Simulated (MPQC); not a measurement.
**MnF2 (SMILES [F][Mn][F]) at 4 levels**

We compute a comparison of 4 runs (UHF/def2-SVP, UHF/def2-SVPD, UPBE/3-21G, UPBE0/def2-SVP) of MnF2. 

The calculation is run with MPQC 2.3.1.

2 further runs of the same task are left out: 1 that didn't finish, 1 set aside as unsound or not needed.

### 1 The molecule

MnF2 has 3 atoms, charge 0, and is taken as a sextet. SMILES: `[F][Mn][F]`. Geometry: a GFN2-xTB relaxation, a rough one for these elements and not checked as a minimum.

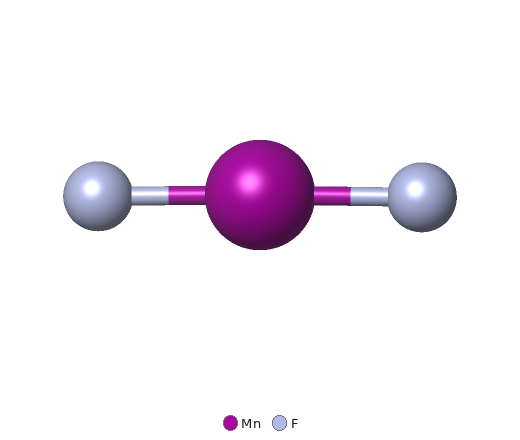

Viewed from a chosen angle; manganese purple, fluorine light blue.

### 2 Energy and gradient at UHF/def2-SVP (run 1)

input.in

```
% F2Mn
molecule<Molecule>: (
   symmetry = c1
   unit = bohr
   { atoms geometry } = {
      Mn [ -0.02067360  -0.01188638  -0.00032125 ]
      F  [ -0.01918072  -0.03063246   3.22340034 ]
      F  [ 0.03985432   0.04251884  -3.22307908 ]
   }
)
basis<GaussianBasisSet>: (
   name = "def2-SVP"
   molecule = $:molecule
   basisdir = "."
   puream = yes
)
mpqc: (
   checkpoint = no
   savestate = no
   restart = no
   do_energy = yes
   do_gradient = yes
   optimize = no
   mole<UHF>: (
      molecule = $:molecule
      basis = $:basis
      total_charge = 0
      multiplicity = 6
      memory = 1000000000
      print_evals = yes
      maxiter = 120
      value_accuracy = 1e-08
      guess_wavefunction<UHF>: (
         molecule = $:molecule
         total_charge = 0
         multiplicity = 6
         memory = 1000000000
         value_accuracy = 1e-3
         basis<GaussianBasisSet>: (
            name = "STO-3G"
            molecule = $:molecule
         )
      )
   )
)
```

The basis set def2-SVP is read from a file made from the Basis Set Exchange's data (not shown).

The run is started by

```
$ mpqc input.in > input.out
```

Standard output:

```text
MPQC: Massively Parallel Quantum Chemistry
[...]
      USCF::init: total charge = 0
[...]
      iter     1 energy = -1320.7465015617 delta = 4.62236e-01
[...]
  <S^2>      = 8.764138
  total scf energy = -1348.4921624762
[...]
Value of the MolecularEnergy: -1348.4921624762
  Gradient of the MolecularEnergy:
      1    0.0007733289
      2    0.0004446058
      3    0.0000158191
      4    0.0002893881
      5    0.0006154171
      6   -0.0738331572
      7   -0.0010627169
      8   -0.0010600230
      9    0.0738173381
  Function Parameters:
    value_accuracy    = 6.596539e-09 (1.000000e-08) (computed)
[...]
      symmetry = c1
[...]
      nbasis = 59
[...]
    nalpha = 24
    nbeta = 19
[...]
```

It took 4.2 s on 1 thread of Arm Neoverse V1, shared host; peak memory 0.18 GiB.

### 3 Energy and forces at UHF/def2-SVPD (run 2)

mol.in

```
molecule<Molecule>: (
  symmetry = c1
  unit = angstrom
  { atoms geometry } = {
    Mn [ -0.010940    -0.006290    -0.000170 ]
    F  [ -0.010150    -0.016210     1.705750 ]
    F  [ 0.021090     0.022500    -1.705580 ]
  }
)
basis<GaussianBasisSet>: (
  name = "def2-SVPD"
  molecule = $:molecule
  basisdir = "."
  puream = yes
)
mpqc: (
  checkpoint = no
  savestate = no
  restart = no
  do_energy = yes
  do_gradient = yes
  optimize = no
  mole<UHF>: (
    molecule = $:molecule
    basis = $:basis
    total_charge = 0
    multiplicity = 6
    memory = 1000000000
    print_evals = yes
    maxiter = 120
    value_accuracy = 1e-08
    guess_wavefunction<UHF>: (
      molecule = $:molecule
      total_charge = 0
      multiplicity = 6
      memory = 1000000000
      value_accuracy = 1e-3
      basis<GaussianBasisSet>: (
        name = "STO-3G"
        molecule = $:molecule
      )
    )
  )
)
```

The basis set def2-SVPD is read from a file made from the Basis Set Exchange's data (not shown).

The run is started by

```
$ mpqc mol.in > mol.out
```

Standard output:

```text
MPQC: Massively Parallel Quantum Chemistry
[...]
      USCF::init: total charge = 0
[...]
      iter     1 energy = -1320.7465019663 delta = 4.62236e-01
[...]
  <S^2>      = 8.762903
  total scf energy = -1348.5260747760
[...]
Value of the MolecularEnergy: -1348.5260747760
  Gradient of the MolecularEnergy:
      1    0.0009371423
      2    0.0005387901
      3    0.0000184924
      4    0.0002947480
      5    0.0006764589
      6   -0.0833638608
      7   -0.0012318904
      8   -0.0012152490
      9    0.0833453684
  Function Parameters:
    value_accuracy    = 3.237165e-09 (1.000000e-08) (computed)
[...]
      symmetry = c1
[...]
      nbasis = 80
[...]
    nalpha = 24
    nbeta = 19
[...]
```

It took 17 s on 1 thread of Arm Neoverse V1, shared host; peak memory 0.5 GiB.

Run 3 isn't shown in full; the table further down has it.

### 4 Energy and forces at UPBE0/def2-SVP (run 4)

job.in

```
% F2Mn
molecule<Molecule>: (
  symmetry = c1
  unit = angstrom
  { atoms geometry } = {
    Mn [ -0.010940 -0.006290 -0.000170 ]
    F  [ -0.010150 -0.016210 1.705750 ]
    F  [ 0.021090 0.022500 -1.705580 ]
  }
)
basis<GaussianBasisSet>: (
  name = "def2-SVP"
  molecule = $:molecule
  basisdir = "."
  puream = yes
)
mpqc: (
  checkpoint = no
  savestate = no
  restart = no
  do_energy = yes
  do_gradient = yes
  optimize = no
  mole<UKS>: (
    molecule = $:molecule
    basis = $:basis
    total_charge = 0
    multiplicity = 6
    memory = 1000000000
    print_evals = yes
    maxiter = 120
    value_accuracy = 1e-08
    functional<SumDenFunctional>: (
      a0 = 0.25
      coefs = [ 0.75 1 ]
      funcs: [ <PBEXFunctional>: () <PBECFunctional>: () ]
    )
    integrator<RadialAngularIntegrator>: ( grid = xfine )
    guess_wavefunction<UHF>: (
      molecule = $:molecule
      total_charge = 0
      multiplicity = 6
      memory = 1000000000
      value_accuracy = 1e-3
      basis<GaussianBasisSet>: (
        name = "STO-3G"
        molecule = $:molecule
      )
    )
  )
)
```

The basis set def2-SVP is read from a file made from the Basis Set Exchange's data (not shown).

The run is started by

```
$ mpqc -o job.out job.in
```

Standard output:

```text
MPQC: Massively Parallel Quantum Chemistry
[...]
      USCF::init: total charge = 0
[...]
      iter     1 energy = -1320.7465019663 delta = 4.62236e-01
[...]
  WARNING: BeckeIntegrationWeight usually uses the atomic maximum
           probability radius, however this is not available for
[...]
  Integrated electron density error = -0.018586742551
  iter     1 energy = -1349.3139798710 delta = 2.14903e-01
[...]
  Integrated electron density error = -0.000003682700
  iter    40 energy = -1350.0626445624 delta = 6.05818e-08
  Integrated electron density error = -0.000003682698
  iter    41 energy = -1350.0626445700 delta = 3.40049e-08
  Integrated electron density error = -0.000003682697
  iter    42 energy = -1350.0626445701 delta = 2.10235e-08
[...]
  <S^2>      = 8.760964
  total scf energy = -1350.0626445701
[...]
  Integrated electron density error = -0.000003687196
  Total Gradient:
[...]
Value of the MolecularEnergy: -1350.0626445701
  Gradient of the MolecularEnergy:
      1    0.0003553779
      2    0.0001998101
      3    0.0000125519
      4    0.0002229545
      5    0.0004002435
      6   -0.0420455575
      7   -0.0005783324
      8   -0.0006000536
      9    0.0420330056
  Unrestricted Kohn-Sham (UKS) Parameters:
    Function Parameters:
[...]
        symmetry = c1
[...]
        nbasis = 59
[...]
      nalpha = 24
      nbeta = 19
[...]
```

Wall time 70 s (1 thread of Arm Neoverse V1, shared host); peak memory 0.31 GiB.

### 5 Overview of the runs

```
run           level  integration grid   energy (Eh)   ⟨S²⟩  largest force (eV/Å)  wall time
  1    UHF/def2-SVP                 –  -1348.492162  8.764                 3.797      4.2 s
  2   UHF/def2-SVPD                 –  -1348.526075  8.763                 4.287       17 s
  3      UPBE/3-21G             xfine  -1343.602168  8.760                 1.127       58 s
  4  UPBE0/def2-SVP             xfine  -1350.062645  8.761                 2.162       70 s
```

### 6 Outcome

| quantity | value |
| --- | --- |
| run 4: total energy | -1350.06264 Eh |
| run 4: ⟨S²⟩ | 8.761 |
| run 4: largest force on an atom | 2.162 eV/Å |

Totals of different functionals can't be ranked against each other. All runs together took 2.5 min, the longest 70 s.
